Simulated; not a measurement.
**C$_{4}$H$_{5}$F (SMILES CCC#CF): density, localisation and related maps**

Input file:

```
crystal:
  periodic: [false, false, false]
  atoms:
    - {symbol: C, position_ang: [-0.578157, -1.004666, 0.672544]}
    - {symbol: C, position_ang: [0.550447, 0.003097, 0.478292]}
    - {symbol: C, position_ang: [0.364691, 0.843436, -0.697691]}
    - {symbol: C, position_ang: [0.187994, 1.518750, -1.667463]}
    - {symbol: F, position_ang: [0.007783, 2.245279, -2.701927]}
    - {symbol: H, position_ang: [-1.536413, -0.496115, 0.791113]}
    - {symbol: H, position_ang: [-0.655556, -1.671258, -0.188041]}
    - {symbol: H, position_ang: [-0.398164, -1.611266, 1.562455]}
    - {symbol: H, position_ang: [0.633445, 0.643566, 1.362261]}
    - {symbol: H, position_ang: [1.507029, -0.522123, 0.391257]}
basis:
  gaussian: {orbitals: def2-TZVPP}
hamiltonian: {xc: pbe0, dispersion: d4}
output: {orbitals: {seedname: orbitals}}
```

Command:

```sh
dft run in.yaml --threads 2 --pin off --events-out ev --progress --plain --max-ram 4352MiB
```

Geometry: PBE0-D4/def2-TZVP.

All numbers below come from RKS PBE0-D4/def2-TZVPP.

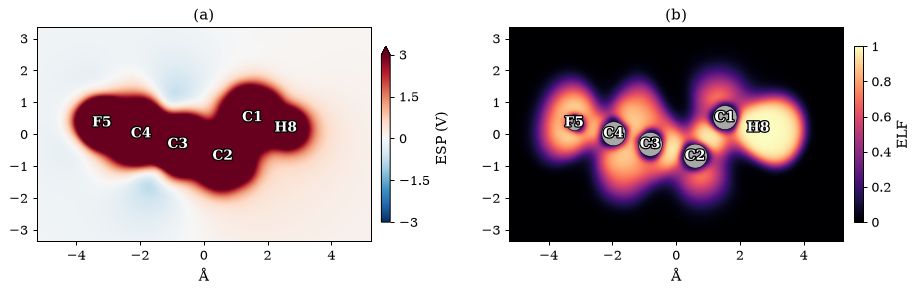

Figure 1. (a) molecular electrostatic potential; (b) ELF on the plane of atoms C1, C2 and C3. Grey discs cover the atomic cores in the ELF map.

What do the fields say about this system?

Answer. Atoms in the plane: C, F and H.
C–C (1.19 Å): the ELF peaks at about 0.80 between the atoms (a short, multiple covalent bond).
C–F (1.28 Å): the ELF peaks at about 0.85 between the atoms; a shared but strongly polarised pair.
C–H (1.09 Å): the ELF climbs to about 1 towards the hydrogen, as it does in any bond to H; an ordinary covalent bond to hydrogen.
The ELF also peaks beside F5, away from the bonds: lone-pair regions.
In this plane, outside the dense part of the molecule, the potential is most negative (−0.8 V) near C3.

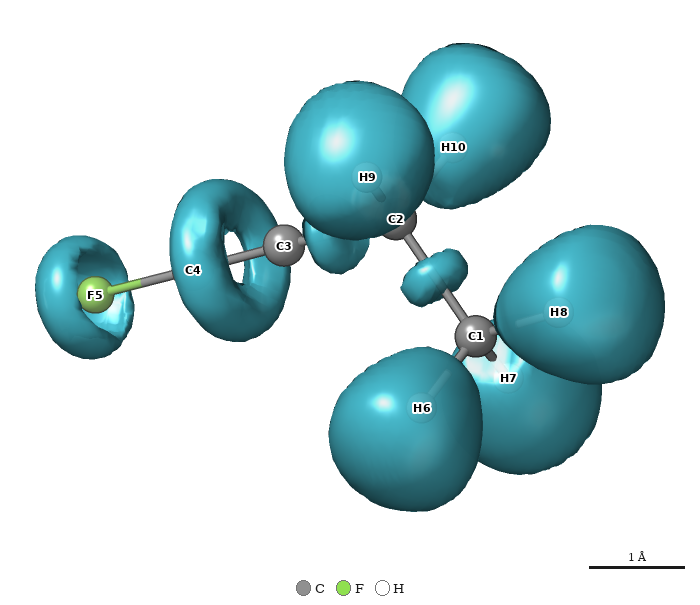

Figure 2. Isosurface of the ELF at 0.85 (cyan), seen at a tilt. Only the valence region is drawn (cores and ρ < 0.01 e/Å³ removed).

What do the ELF domains correspond to?

Answer. The ELF exceeds this value in three regions between bonded C–C atoms (shared pairs), five regions around hydrogen nuclei and one region wrapped around F (its lone pairs, merged into a ring or cap).

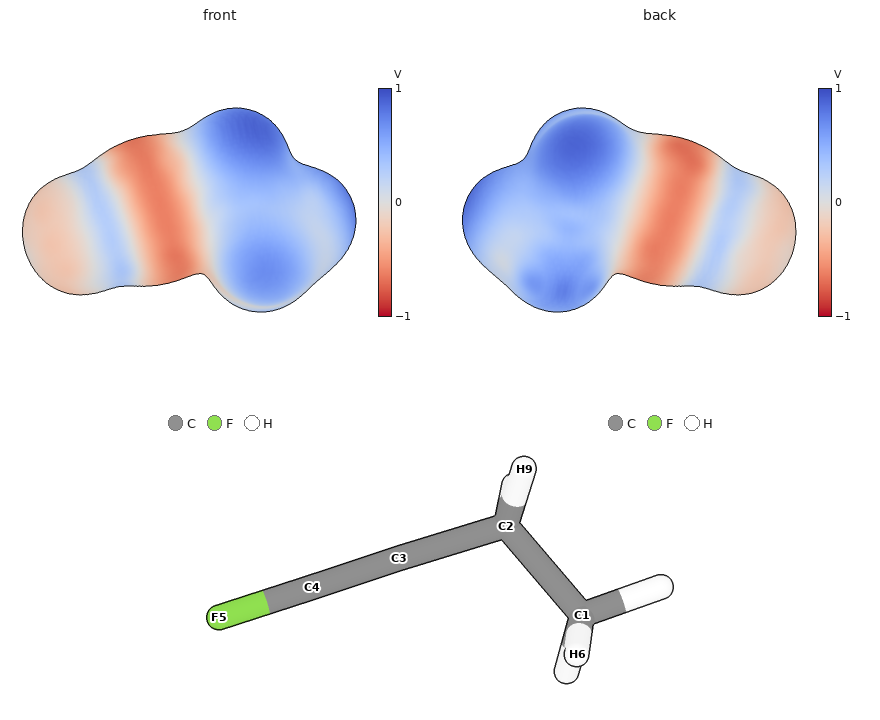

Figure 3. The electrostatic potential painted on the density surface at 0.002 e/bohr³, seen from the front and from behind; red is negative and blue positive. The bare structure is drawn below in the same view.

Describe the electrostatic potential map.

Answer. The most negative region (about −0.7 V) lies over C3 and C4, the most positive (about +0.9 V) over H9 and H10.

Run time: the PBE0-D4/def2-TZVPP single point behind this (10 atoms in its input) took 3.8 s on 2 threads of Arm Neoverse V1. The host was shared, and the program was a development build.
